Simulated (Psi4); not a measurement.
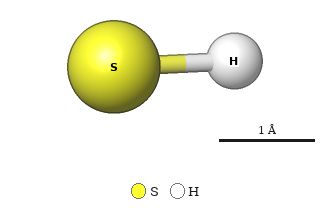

Figure 1. The input geometry (ball-and-stick view, seen at an oblique angle).

# Run report: HS, frequency calculation (part 1 of 3)

The run: frequency calculation of HS, multiplicity 2. Method and program: PBE0/6-31G, UKS (Psi4 1.11).

The geometry was optimised with PBE0/6-31G.

Input file (job.inp)
```
memory 1.6 GB

molecule mol {
  0 2
  S
  H 1 R2

  R2 = 1.381658
}

set basis 6-31G
set reference uks
set t 600.0
set rotational_symmetry_number 1

energy_value, wavefunction = frequencies('pbe0', return_wfn=True)
```

Run on 1 thread of AMD EPYC (Zen 5), 16 GiB of memory available, shared host.

Command:
```bash
psi4 -i job.inp -o job.out -n 1
```

Output
```
Psi4 1.11 release

         ----------------------------------------------------------
                                   FINDIF
         ----------------------------------------------------------

  Using finite-differences of gradients to determine vibrational frequencies and
  normal modes. Resulting frequencies are only valid at stationary points.
    Generating geometries for use with 3-point formula.
    Displacement size will be 5.00e-03.
    Number of atoms is 2.
    Number of irreps is 4.
    Number of SALCs is 3.
    Translations projected? 1. Rotations projected? 0.
    Index of SALCs per irrep:
      1 :  0
      2 :
      3 :  1
      4 :  2
    Number of SALCs per irrep:
      Irrep 1: 1
      Irrep 2: 0
      Irrep 3: 1
      Irrep 4: 1
    Number of geometries (including reference) is 5.
    Number of displacements per irrep:
      Irrep 1: 2
      Irrep 2: 0
      Irrep 3: 1
      Irrep 4: 1
 5 displacements needed ...

  //>>>>>>>>>>>>>>>>>>>>>>>>>>>>>>>>>>>//
  //    FiniteDifference Computations  //
  //<<<<<<<<<<<<<<<<<<<<<<<<<<<<<<<<<<<//

    -----------------------------------------------------------------------
                               Psi4 1.11 release

    h
    h
    h

    -----------------------------------------------------------------------

    Memory:     1.5 GiB
    Threads:    1
                ecpint, einsums, f̶o̶r̶t̶e̶, gauxc, gcp, g̶d̶m̶a̶, geometric, g̶p̶u̶_̶d̶f̶c̶c̶,
                i̶n̶t̶e̶g̶r̶a̶t̶o̶r̶x̶x̶, i̶p̶i̶, libefp, m̶d̶i̶, m̶p̶2̶d̶, m̶r̶c̶c̶, ooo,
                o̶p̶e̶n̶f̶e̶r̶m̶i̶o̶n̶p̶s̶i̶4̶, pcmsolver, p̶s̶i̶4̶f̶o̶c̶k̶c̶i̶, p̶s̶i̶x̶a̶s̶,
                p̶y̶e̶i̶n̶s̶u̶m̶s̶, r̶e̶s̶p̶, s̶i̶m̶i̶n̶t̶, s̶n̶s̶m̶p̶2̶,
                v̶2̶r̶d̶m̶_̶c̶a̶s̶s̶c̶f̶

gradient() will perform analytic gradient computation.

   => Loading Basis Set <=

    Name: 6-31G
    Role: ORBITAL
    Keyword: BASIS

         ---------------------------------------------------------
                                   SCF
                              UKS Reference
                        1 Threads,   1525 MiB Core
         ---------------------------------------------------------

  ==> Geometry <==

    Molecular point group: c2v
    Full point group: C_inf_v

    Geometry (in Bohr), charge = 0, multiplicity = 2:

       Center              X                  Y                   Z               Mass
    ------------   -----------------  -----------------  -----------------  -----------------
         S            0.000000000000     0.000000000000    -0.079787577599    31.972071174400
         H            0.000000000000     0.000000000000     2.531167641449     1.007825032230

  Running in c2v symmetry.

  Rotational constants: A = ************  B =      9.03834  C =      9.03834 [cm^-1]
  Rotational constants: A = ************  B = 270962.66785  C = 270962.66785 [MHz]
  Nuclear repulsion =    6.128025438075126

  Charge       = 0
  Multiplicity = 2
  Electrons    = 17
  Nalpha       = 9
  Nbeta        = 8

  ==> Algorithm <==

  SCF Algorithm Type is DF.
  DIIS enabled.
  MOM disabled.
  Fractional occupation disabled.
  Guess Type is SAD.
  Energy threshold   = 1.00e-08
  Density threshold  = 1.00e-08
  Integral threshold = 1.00e-12

  ==> Primary Basis <==

  Basis Set: 6-31G
    Blend: 6-31G
    Number of shells: 9
    Number of basis functions: 15
    Number of Cartesian functions: 15
    Spherical Harmonics?: false
    Max angular momentum: 1

  ==> DFT Potential <==

   => LibXC <=

    Version 7.1.2

   => Composite Functional: PBE0 <=

    PBE0 Hyb-GGA Exchange-Correlation Functional

    Deriv               =              1
    GGA                 =           TRUE
    Meta                =          FALSE

    Exchange Hybrid     =           TRUE
    MP2 Hybrid          =          FALSE

   => Exchange Functionals <=

    0.7500   Perdew, Burke & Ernzerhof

   => Exact (HF) Exchange <=

    0.2500               HF

   => Correlation Functionals <=

    1.0000   Perdew, Burke & Ernzerhof

   => LibXC Density Thresholds  <==

    XC_HYB_GGA_XC_PBEH:  1.00E-15

   => Molecular Quadrature <=

    Radial Scheme          =       TREUTLER
    Pruning Scheme         =           NONE
    Nuclear Scheme         =       TREUTLER

    Blocking Scheme        =         OCTREE
    BS radius alpha        =              1
    Pruning alpha          =              1
    Radial Points          =             75
    Spherical Points       =            302
    Total Points           =          42657
    Total Blocks           =            381
    Max Points             =            256
    Max Functions          =             15
    Weights Tolerance      =       1.00E-15

   => Loading Basis Set <=

    Name: (6-31G AUX)
    Role: JKFIT
    Keyword: DF_BASIS_SCF

  ==> Integral Setup <==

  DFHelper Memory: AOs need 0.000 GiB; user supplied 1.100 GiB.
  SCF_SUBTYPE=INCORE selected. In-core MEM_DF algorithm will be used.
  Using in-core AOs.

  ==> MemDFJK: Density-Fitted J/K Matrices <==

    J tasked:                   Yes
    K tasked:                   Yes
    wK tasked:                   No
    Memory [MiB]:              1126
    Algorithm:                 Core
    Schwarz Cutoff:           1E-12
    Mask sparsity (%):       0.0000
    Fitting Condition:        1E-10

   => Auxiliary Basis Set <=

  Basis Set: (6-31G AUX)
    Blend: CC-PVDZ-JKFIT
    Number of shells: 45
    Number of basis functions: 155
    Number of Cartesian functions: 155
    Spherical Harmonics?: false
    Max angular momentum: 3

  Cached 100.0% of DFT collocation blocks in 0.017 [GiB].

  Minimum eigenvalue in the overlap matrix is 6.0136174125E-02.
  Reciprocal condition number of the overlap matrix is 2.0437982698E-02.
    Using symmetric orthogonalization.

  ==> Pre-Iterations <==

  SCF Guess: Superposition of Atomic Densities via on-the-fly atomic UHF (no occupation information).

   -------------------------
    Irrep   Nso     Nmo
   -------------------------
     A1         9       9
     A2         0       0
     B1         3       3
     B2         3       3
   -------------------------
    Total      15      15
   -------------------------

  ==> Iterations <==

                           Total Energy        Delta E     RMS |[F,P]|

   @DF-UKS iter SAD:  -398.31333590686984   -3.98313e+02   0.00000e+00
   @DF-UKS iter   1:  -398.53922794470247   -2.25892e-01   1.62272e-02 DIIS/ADIIS
   @DF-UKS iter   2:  -398.54760363985321   -8.37570e-03   1.28658e-02 DIIS/ADIIS
   @DF-UKS iter   3:  -398.56014659337109   -1.25430e-02   4.18721e-04 DIIS/ADIIS
   @DF-UKS iter   4:  -398.56016969672424   -2.31034e-05   9.44064e-05 DIIS
   @DF-UKS iter   5:  -398.56017173049548   -2.03377e-06   2.72680e-05 DIIS
   @DF-UKS iter   6:  -398.56017193129139   -2.00796e-07   5.04987e-06 DIIS
   @DF-UKS iter   7:  -398.56017193857701   -7.28562e-09   7.74606e-07 DIIS
   @DF-UKS iter   8:  -398.56017193872020   -1.43189e-10   7.71222e-08 DIIS
   @DF-UKS iter   9:  -398.56017193872128   -1.08002e-12   7.41879e-09 DIIS
  Energy and wave function converged.

  ==> Post-Iterations <==

   Electrons on quadrature grid:
      Nalpha   =    8.9999999894 ; deviation = -1.057e-08
      Nbeta    =    7.9999999853 ; deviation = -1.473e-08
      Ntotal   =   16.9999999747 ; deviation = -2.531e-08

   @Spin Contamination Metric:   1.037582396E-03
   @S^2 Expected:                7.500000000E-01
   @S^2 Observed:                7.510375824E-01
   @S   Expected:                5.000000000E-01
   @S   Observed:                5.000000000E-01

    Orbital Energies [Eh]
    ---------------------

    Alpha Occupied:

       1A1   -89.054470     2A1    -8.039471     1B2    -5.983148
       3A1    -5.973370     1B1    -5.962374     4A1    -0.766902
       5A1    -0.421331     2B2    -0.338171     2B1    -0.288034

    Alpha Virtual:

       6A1     0.032903     7A1     0.301412     3B2     0.343488
       8A1     0.354654     3B1     0.372945     9A1     0.832354

    Beta Occupied:

       1A1   -89.048722     2A1    -8.033565     3A1    -5.969625
       1B2    -5.963489     1B1    -5.958926     4A1    -0.721392
       5A1    -0.404649     2B1    -0.269903

    Beta Virtual:

       2B2    -0.169745     6A1     0.042229     7A1     0.322545
       8A1     0.363972     3B1     0.381479     3B2     0.390138
       9A1     0.831243

    Final Occupation by Irrep:
             A1    A2    B1    B2
    DOCC [     5,    0,    2,    1 ]
    SOCC [     0,    0,    0,    1 ]
    NA   [     5,    0,    2,    2 ]
    NB   [     5,    0,    2,    1 ]

  @DF-UKS Final Energy:  -398.56017193872128

   => Energetics <=

    Nuclear Repulsion Energy =              6.1280254380751256
    One-Electron Energy =                -562.3661240207890160
    Two-Electron Energy =                 177.2043794262647225
    DFT Exchange-Correlation Energy =     -19.5264527822721554
    Empirical Dispersion Energy =           0.0000000000000000
    VV10 Nonlocal Energy =                  0.0000000000000000
    Total Energy =                       -398.5601719387212825

  UHF NO Occupations:
  HONO-2 :    2 B1 1.9999555
  HONO-1 :    5 A1 1.9995525
  HONO-0 :    2 B2 1.0000000
  LUNO+0 :    6 A1 0.0004475
  LUNO+1 :    3 B1 0.0000445
  LUNO+2 :    7 A1 0.0000269
  LUNO+3 :    8 A1 0.0000000

Computation Completed

Properties will be evaluated at   0.000000,   0.000000,   0.000000 [a0]

Properties computed using the SCF density matrix

 Multipole Moments:

 ------------------------------------------------------------------------------------
     Multipole            Electronic (a.u.)      Nuclear  (a.u.)        Total (a.u.)
 ------------------------------------------------------------------------------------

 L = 1.  Multiply by 2.5417464519 to convert [e a0] to [Debye]
 Dipole X            :          0.0000000            0.0000000            0.0000000
 Dipole Y            :          0.0000000            0.0000000            0.0000000
 Dipole Z            :         -0.7215098            1.2545664            0.5330566
 Magnitude           :                                                    0.5330566

 ------------------------------------------------------------------------------------

	total time  =          1 seconds =       0.02 minutes

         ------------------------------------------------------------
                                   SCF GRAD
         ------------------------------------------------------------

  ==> Geometry <==

    Molecular point group: c2v
    Full point group: C_inf_v

    Geometry (in Bohr), charge = 0, multiplicity = 2:

       Center              X                  Y                   Z               Mass
    ------------   -----------------  -----------------  -----------------  -----------------
         S            0.000000000000     0.000000000000    -0.079787577599    31.972071174400
         H            0.000000000000     0.000000000000     2.531167641449     1.007825032230

  Nuclear repulsion =    6.128025438075126

  ==> Basis Set <==

  Basis Set: 6-31G
    Blend: 6-31G
    Number of shells: 9
    Number of basis functions: 15
    Number of Cartesian functions: 15
    Spherical Harmonics?: false
    Max angular momentum: 1

  ==> DFJKGrad: Density-Fitted SCF Gradients <==

    Gradient:                    1
    J tasked:                  Yes
    K tasked:                  Yes
    wK tasked:                  No
    Integrals threads:           1
    Memory [MiB]:             1144
    Schwarz Cutoff:          1E-12
    Fitting Condition:       1E-10

   => Auxiliary Basis Set <=

  Basis Set: (6-31G AUX)
    Blend: CC-PVDZ-JKFIT
    Number of shells: 45
    Number of basis functions: 155
    Number of Cartesian functions: 155
    Spherical Harmonics?: false
    Max angular momentum: 3

   => Molecular Quadrature <=

    Radial Scheme          =       TREUTLER
    Pruning Scheme         =           NONE
    Nuclear Scheme         =       TREUTLER

    Blocking Scheme        =         OCTREE
    BS radius alpha        =              1
    Pruning alpha          =              1
    Radial Points          =             75
    Spherical Points       =            302
    Total Points           =          42657
    Total Blocks           =            381
    Max Points             =            256
    Max Functions          =             15
    Weights Tolerance      =       1.00E-15

  -Total Gradient:
     Atom            X                  Y                   Z
    ------   -----------------  -----------------  -----------------
       1        0.000000000000    -0.000000000000     0.000068329621
       2        0.000000000000     0.000000000000    -0.000063717807

	total time  =          0 seconds =       0.00 minutes

    Psi4 run time: 0:00:00.98

    -----------------------------------------------------------------------
                               Psi4 1.11 release

    h
    h
    h

    -----------------------------------------------------------------------

    Memory:     1.5 GiB
    Threads:    1
                ecpint, einsums, f̶o̶r̶t̶e̶, gauxc, gcp, g̶d̶m̶a̶, geometric, g̶p̶u̶_̶d̶f̶c̶c̶,
                i̶n̶t̶e̶g̶r̶a̶t̶o̶r̶x̶x̶, i̶p̶i̶, libefp, m̶d̶i̶, m̶p̶2̶d̶, m̶r̶c̶c̶, ooo,
                o̶p̶e̶n̶f̶e̶r̶m̶i̶o̶n̶p̶s̶i̶4̶, pcmsolver, p̶s̶i̶4̶f̶o̶c̶k̶c̶i̶, p̶s̶i̶x̶a̶s̶,
                p̶y̶e̶i̶n̶s̶u̶m̶s̶, r̶e̶s̶p̶, s̶i̶m̶i̶n̶t̶, s̶n̶s̶m̶p̶2̶,
                v̶2̶r̶d̶m̶_̶c̶a̶s̶s̶c̶f̶

gradient() will perform analytic gradient computation.

  ==> Geometry <==

    Molecular point group: c2v
    Full point group: C_inf_v

    Geometry (in Bohr), charge = 0, multiplicity = 2:

       Center              X                  Y                   Z               Mass
    ------------   -----------------  -----------------  -----------------  -----------------
         S            0.000000000000     0.000000000000    -0.079942157330    31.972071174400
         H            0.000000000000     0.000000000000     2.536071502737     1.007825032230

  Running in c2v symmetry.

  Rotational constants: A = ************  B =      9.00342  C =      9.00342 [cm^-1]
  Rotational constants: A = ************  B = 269915.78991  C = 269915.78991 [MHz]
  Nuclear repulsion =    6.116176014002050

  Charge       = 0
  Multiplicity = 2
  Electrons    = 17
  Nalpha       = 9
  Nbeta        = 8

   => Molecular Quadrature <=

    Radial Scheme          =       TREUTLER
    Pruning Scheme         =           NONE
    Nuclear Scheme         =       TREUTLER

    Blocking Scheme        =         OCTREE
    BS radius alpha        =              1
    Pruning alpha          =              1
    Radial Points          =             75
    Spherical Points       =            302
    Total Points           =          42657
    Total Blocks           =            383
    Max Points             =            254
    Max Functions          =             15
    Weights Tolerance      =       1.00E-15

   => Auxiliary Basis Set <=
```

The Psi4 run behind this (2 atoms in its input) took 6.6 s of wall time on one thread of AMD EPYC 9R45 (Zen 5). The machine was shared with other jobs.
